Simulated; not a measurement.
Geometry relaxation, with input and output: SiNH$_{4}$F (charge +1) (part 1 of 2)

- system: SiNH$_{4}$F, charge +1, multiplicity 2
- method: PBE0/def2-SVP, UKS

The geometry comes from this level: PBE0-D4/def2-TZVP. Figures and captions count atoms from 1; the log counts them from 0 in places.

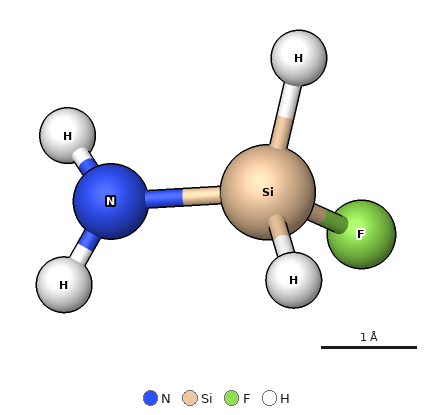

Fig. 1: The structure as given in the input (ball-and-stick view, seen at a tilt).

**Input**
```yaml
crystal:
  periodic: [false, false, false]
  atoms:
    - {symbol: "N", position_ang: [-0.761500, 0.339000, -0.625200]}
    - {symbol: Si, position_ang: [0.531100, -0.115700, 0.373400]}
    - {symbol: F, position_ang: [0.515100, -1.653900, 0.829800]}
    - {symbol: H, position_ang: [-0.786600, 0.105100, -1.603600]}
    - {symbol: H, position_ang: [-1.682200, 0.513500, -0.258400]}
    - {symbol: H, position_ang: [0.455900, 0.676200, 1.620700]}
    - {symbol: H, position_ang: [1.789400, 0.068000, -0.382300]}
basis:
  gaussian:
    orbitals: def2-SVP
total_charge: 1
magnetization:
  spin_polarized: true
  initial_magnetization: 1
hamiltonian:
  xc: {name: PBE0}
relax: {}
```

Run as:
```bash
dft run molecule.yaml --threads 1 --pin off --max-ram 3480MiB --events-out events.jsonl --progress --plain --runs-dir runs
```

**The program's output**
```
The last accepted step is kept in runs//last_step.txt (removed where the run ends without a failure and the disk answers)
Functional definition: PBE0
  name "PBE0"
  parameter a = 0.25
  parameter kappa = 0.804
  parameter beta = 0.06672455060314922
  exchange = (1 - a)*pbe_x(kappa = kappa, mu = beta*pi^2/3) + a*exact_x
  correlation = pbe_c(beta = beta)
684 factors; integrals over basis functions are off by at most 4.3e-4 eV
mean field evaluation 1: about -12111.4131 eV, gradient 6.4e1 eV
mean field evaluation 2: about -12074.3063 eV, gradient 1.1e2 eV
mean field evaluation 4: about -12124.3159 eV, gradient 2.5e1 eV
mean field evaluation 8: about -12127.7336 eV, gradient 1.1e0 eV
mean field evaluation 16: about -12127.7498 eV, gradient 1.7e-4 eV
mean field evaluation 32: about -12127.5836 eV, gradient 1.3e0 eV
mean field -12127.74980619 eV, -445.6865848934 hartree, gradient 2.3e-6 eV, S^2 0.753852; 2 other end points of the search recorded, 0 dependent functions left out
the calculation of the forces begins
reference -12127.74982647 eV, -445.6865856387 hartree; 17, 16 occupied and 49, 50 virtual orbitals, 684 factors
relax step   1: F+E_penalty+E_count = -12127.74980619 eV  Δ(F+E_penalty+E_count) = +0.000e0 eV  max|allowed force component| = 5.122e0 eV/Å  Δτ_max = 0.0000 Å  (73 SCF iters, accepted)
these checks for a lower state are left out or cut short: starts, cluster_reference, orbital_swaps, neighbouring_geometries, increment
684 factors; integrals over basis functions are off by at most 6.0e-4 eV
mean field -12128.29638128 eV, -445.7066711576 hartree, gradient 1.5e-5 eV, S^2 0.753981; 0 other end points of the search recorded, 0 dependent functions left out
[... from here on the field's lines of each further geometry are left out, up to the last ...]
relax step   2: F+E_penalty+E_count = -12128.29638128 eV  Δ(F+E_penalty+E_count) = -5.466e-1 eV  max|allowed force component| = 2.606e0 eV/Å  Δτ_max = 0.1086 Å  (32 SCF iters, accepted)
relax step   3: F+E_penalty+E_count = -12128.50027984 eV  Δ(F+E_penalty+E_count) = -2.039e-1 eV  max|allowed force component| = 6.121e-1 eV/Å  Δτ_max = 0.0822 Å  (31 SCF iters, accepted)
relax step   4: F+E_penalty+E_count = -12128.52359322 eV  Δ(F+E_penalty+E_count) = -2.331e-2 eV  max|allowed force component| = 3.821e-1 eV/Å  Δτ_max = 0.0818 Å  (31 SCF iters, accepted)
relax step   5: F+E_penalty+E_count = -12128.52621072 eV  Δ(F+E_penalty+E_count) = -2.617e-3 eV  max|allowed force component| = 2.290e-1 eV/Å  Δτ_max = 0.0269 Å  (29 SCF iters, accepted)
relax step   6: F+E_penalty+E_count = -12128.52812425 eV  Δ(F+E_penalty+E_count) = -1.914e-3 eV  max|allowed force component| = 1.452e-1 eV/Å  Δτ_max = 0.0124 Å  (29 SCF iters, accepted)
relax step   7: F+E_penalty+E_count = -12128.52841050 eV  Δ(F+E_penalty+E_count) = -2.863e-4 eV  max|allowed force component| = 4.383e-3 eV/Å  Δτ_max = 0.0037 Å  (26 SCF iters, accepted)
relax step   8: F+E_penalty+E_count = -12128.52857459 eV  Δ(F+E_penalty+E_count) = -1.641e-4 eV  max|allowed force component| = 1.406e-2 eV/Å  Δτ_max = 0.0256 Å  (28 SCF iters, accepted)
relax step   9: F+E_penalty+E_count = -12128.53370563 eV  Δ(F+E_penalty+E_count) = -5.131e-3 eV  max|allowed force component| = 1.271e-1 eV/Å  Δτ_max = 0.1338 Å  (30 SCF iters, accepted)
relax step  10: F+E_penalty+E_count = -12128.53601072 eV  Δ(F+E_penalty+E_count) = -2.305e-3 eV  max|allowed force component| = 3.572e-2 eV/Å  Δτ_max = 0.0248 Å  (27 SCF iters, accepted)
relax step  11: F+E_penalty+E_count = -12128.52647595 eV  Δ(F+E_penalty+E_count) = +9.535e-3 eV  max|allowed force component| = 1.011e0 eV/Å  Δτ_max = 0.1716 Å  (30 SCF iters, rejected (line search))
relax step  12: F+E_penalty+E_count = -12128.54347283 eV  Δ(F+E_penalty+E_count) = -7.462e-3 eV  max|allowed force component| = 2.065e-1 eV/Å  Δτ_max = 0.0858 Å  (30 SCF iters, accepted)
relax step  13: F+E_penalty+E_count = -12128.55298222 eV  Δ(F+E_penalty+E_count) = -9.509e-3 eV  max|allowed force component| = 4.094e-1 eV/Å  Δτ_max = 0.0981 Å  (31 SCF iters, accepted)
relax step  14: F+E_penalty+E_count = -12128.56473421 eV  Δ(F+E_penalty+E_count) = -1.175e-2 eV  max|allowed force component| = 6.979e-1 eV/Å  Δτ_max = 0.1480 Å  (30 SCF iters, accepted)
relax step  15: F+E_penalty+E_count = -12128.61113858 eV  Δ(F+E_penalty+E_count) = -4.640e-2 eV  max|allowed force component| = 4.024e-1 eV/Å  Δτ_max = 0.2000 Å  (31 SCF iters, accepted)
relax step  16: F+E_penalty+E_count = -12128.63896399 eV  Δ(F+E_penalty+E_count) = -2.783e-2 eV  max|allowed force component| = 2.738e-1 eV/Å  Δτ_max = 0.2000 Å  (31 SCF iters, accepted)
relax step  17: F+E_penalty+E_count = -12128.63148297 eV  Δ(F+E_penalty+E_count) = +7.481e-3 eV  max|allowed force component| = 2.219e-1 eV/Å  Δτ_max = 0.1845 Å  (32 SCF iters, rejected (line search))
relax step  18: F+E_penalty+E_count = -12128.64933743 eV  Δ(F+E_penalty+E_count) = -1.037e-2 eV  max|allowed force component| = 1.038e-1 eV/Å  Δτ_max = 0.0923 Å  (30 SCF iters, accepted)
relax step  19: F+E_penalty+E_count = -12128.65347130 eV  Δ(F+E_penalty+E_count) = -4.134e-3 eV  max|allowed force component| = 9.160e-2 eV/Å  Δτ_max = 0.1000 Å  (30 SCF iters, accepted)
relax step  20: F+E_penalty+E_count = -12128.65219905 eV  Δ(F+E_penalty+E_count) = +1.272e-3 eV  max|allowed force component| = 1.418e-1 eV/Å  Δτ_max = 0.0362 Å  (28 SCF iters, rejected (line search))
relax step  21: F+E_penalty+E_count = -12128.65429065 eV  Δ(F+E_penalty+E_count) = -8.194e-4 eV  max|allowed force component| = 4.560e-2 eV/Å  Δτ_max = 0.0181 Å  (26 SCF iters, accepted)
relax step  22: F+E_penalty+E_count = -12128.65468029 eV  Δ(F+E_penalty+E_count) = -3.896e-4 eV  max|allowed force component| = 2.562e-3 eV/Å  Δτ_max = 0.0245 Å  (28 SCF iters, accepted)
the calculation of the forces begins
reference -12128.65473302 eV, -445.7198403412 hartree; 17, 16 occupied and 49, 50 virtual orbitals, 684 factors
relax step  23: F+E_penalty+E_count = -12128.65471247 eV  Δ(F+E_penalty+E_count) = -3.218e-5 eV  max|allowed force component| = 7.200e-3 eV/Å  Δτ_max = 0.0124 Å  (25 SCF iters, accepted)
```

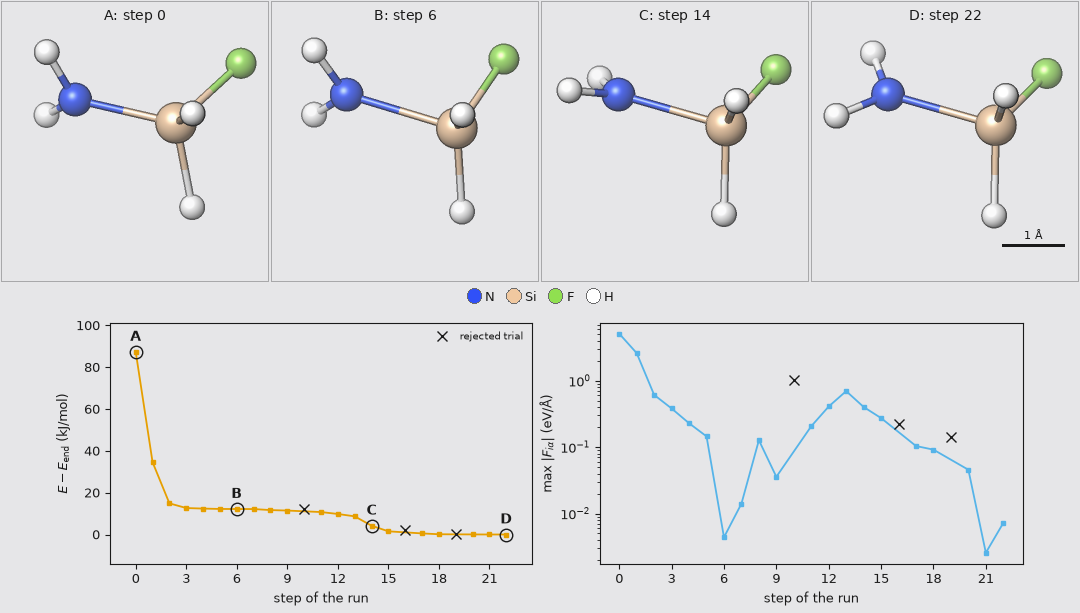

Fig. 2: Frames of the relaxation (ball-and-stick view, seen at a tilt) above the curves, on which the letters mark them (the first geometry is step 0 here and step 1 in the log).

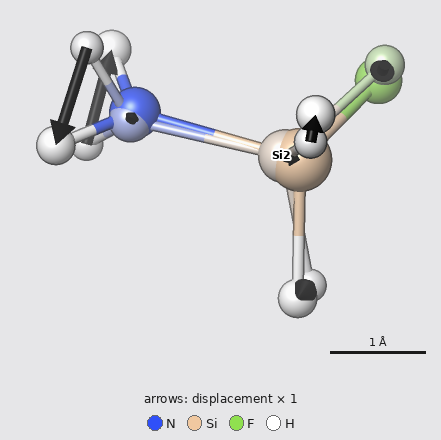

Fig. 3: Start (faint) and end (solid) with the displacements as black arrows, at true length (ball-and-stick view, seen at a tilt). The two geometries are laid on each other by the best rigid fit. After 22 geometry steps the energy has fallen by 87.3 kJ/mol. Largest force component: 5.1 eV/Å at the start, 0.0072 eV/Å at the end. The line search rejected the trial steps at points 10, 16, 19 (counted from 0) and went back. H4 moves most after the best rigid fit: 1.08 Å. Largest moves by element: H 1.08 Å, F 0.34 Å, Si 0.17 Å, N 0.11 Å. Distances before and after: N1–Si2 1.696 → 1.849 Å, N1–H4 1.006 → 1.032 Å, Si2–F3 1.605 → 1.592 Å. Among the angles that change: N1–Si2–F3 114.6° → 101.9°, F3–Si2–H6 105.8° → 114.2°, N1–Si2–H6 108.3° → 102.2°. (Atoms are counted from 1 in the order of the input.)

```
684 factors; integrals over basis functions are off by at most 1.1e-3 eV
mean field -12128.65471247 eV, -445.7198395860 hartree, gradient 2.2e-5 eV, S^2 0.754945; 1 other end points of the search recorded, 0 dependent functions left out
the calculation of the forces begins
reference -12128.65473302 eV, -445.7198403412 hartree; 17, 16 occupied and 49, 50 virtual orbitals, 684 factors
Total energy: -12128.65473302 eV, -445.7198403412 hartree
Atom 0 at    -0.785453     0.221636    -0.618089 Å, force    -0.007172    -0.001383    -0.007167 eV/Å
Atom 1 at     0.665770    -0.150898     0.465934 Å, force    -0.002700     0.000530     0.001331 eV/Å
Atom 2 at     0.229273    -1.526565     1.136919 Å, force     0.001053     0.001830    -0.000456 eV/Å
Atom 3 at    -0.868022     1.052339    -1.224276 Å, force     0.000201    -0.006096     0.005557 eV/Å
Atom 4 at    -1.614438    -0.391451    -0.682860 Å, force     0.007200     0.006494     0.000672 eV/Å
Atom 5 at     0.667473     1.003707     1.393169 Å, force     0.000968    -0.001107     0.000265 eV/Å
Atom 6 at     1.766597    -0.276567    -0.516398 Å, force     0.000450    -0.000268    -0.000201 eV/Å
Dipole moment:    -0.383322     0.748705    -0.722520 e Å
```

**Trajectory as extended XYZ (Å, eV, eV/Å), 23 frames, from step=1 to step=23**
```
7
Properties=species:S:1:pos:R:3:forces:R:3 step=1 energy=-12127.74981
N    -0.7615    0.3390   -0.6252   -2.2727  -0.3866  -1.3937
Si    0.5311   -0.1157    0.3734    5.1223  -0.6449   3.6082
F     0.5151   -1.6539    0.8298   -0.8647  -0.1387  -0.5334
H    -0.7866    0.1051   -1.6036   -0.0331   0.1118  -1.4114
H    -1.6822    0.5135   -0.2584   -1.2069   0.6471   0.3535
H     0.4559    0.6762    1.6207   -0.4116   0.2230  -0.2536
H     1.7894    0.0680   -0.3823   -0.3333   0.1884  -0.3696
7
Properties=species:S:1:pos:R:3:forces:R:3 step=2 energy=-12128.29638
N    -0.7759    0.2337   -0.6028   -2.1671   0.3029  -1.5357
Si    0.6062   -0.1390    0.4305    2.6060  -0.5862   1.9135
F     0.5237   -1.6884    0.8460   -0.3950   0.2465  -0.3377
H    -0.7647    0.1592   -1.6431   -0.0479   0.0335   0.3431
H    -1.6930    0.5824   -0.2488    0.2854  -0.1187  -0.1582
H     0.3876    0.7091    1.6300   -0.0222   0.0069  -0.2905
H     1.7773    0.0752   -0.4574   -0.2591   0.1152   0.0655
7
Properties=species:S:1:pos:R:3:forces:R:3 step=3 energy=-12128.50028
N    -0.7945    0.2276   -0.6133   -0.6121   0.1184  -0.4437
Si    0.6738   -0.1436    0.4769    0.5151  -0.4050   0.4657
F     0.4674   -1.7029    0.8130   -0.0690   0.4943  -0.1960
H    -0.7929    0.1478   -1.6481    0.0163  -0.0379   0.1835
H    -1.7124    0.5665   -0.2673    0.1559  -0.1016  -0.0262
H     0.4180    0.7340    1.6358    0.0458  -0.0564  -0.0651
H     1.8018    0.1028   -0.4427   -0.0520  -0.0118   0.0818
7
Properties=species:S:1:pos:R:3:forces:R:3 step=4 energy=-12128.52359
N    -0.7977    0.2581   -0.6247   -0.1709  -0.1394  -0.0710
Si    0.7039   -0.1238    0.4909   -0.1009  -0.2473   0.0080
F     0.4060   -1.6783    0.7648    0.0338   0.3821  -0.0935
H    -0.8180    0.1061   -1.6501    0.0563   0.0466   0.1449
H    -1.7357    0.5237   -0.2719    0.1624  -0.0017  -0.0135
H     0.4618    0.7379    1.6584    0.0143  -0.0222   0.0056
H     1.8410    0.1086   -0.4131    0.0049  -0.0180   0.0195
7
Properties=species:S:1:pos:R:3:forces:R:3 step=5 energy=-12128.52621
N    -0.8062    0.2327   -0.6227   -0.0022   0.1121  -0.0355
Si    0.7052   -0.1198    0.4905   -0.1542  -0.2290  -0.0332
F     0.4002   -1.6699    0.7584    0.0570   0.2007  -0.0229
H    -0.8151    0.1121   -1.6507    0.0150  -0.0307   0.0961
H    -1.7334    0.5299   -0.2715    0.0816  -0.0611  -0.0038
H     0.4658    0.7382    1.6608    0.0015   0.0041  -0.0004
H     1.8447    0.1090   -0.4105    0.0013   0.0040  -0.0002
```

Run time: the run behind this (7 atoms in its input) needed 71 s (wall time) on one thread of Arm Neoverse V1. The host was shared, and the program was a development build.
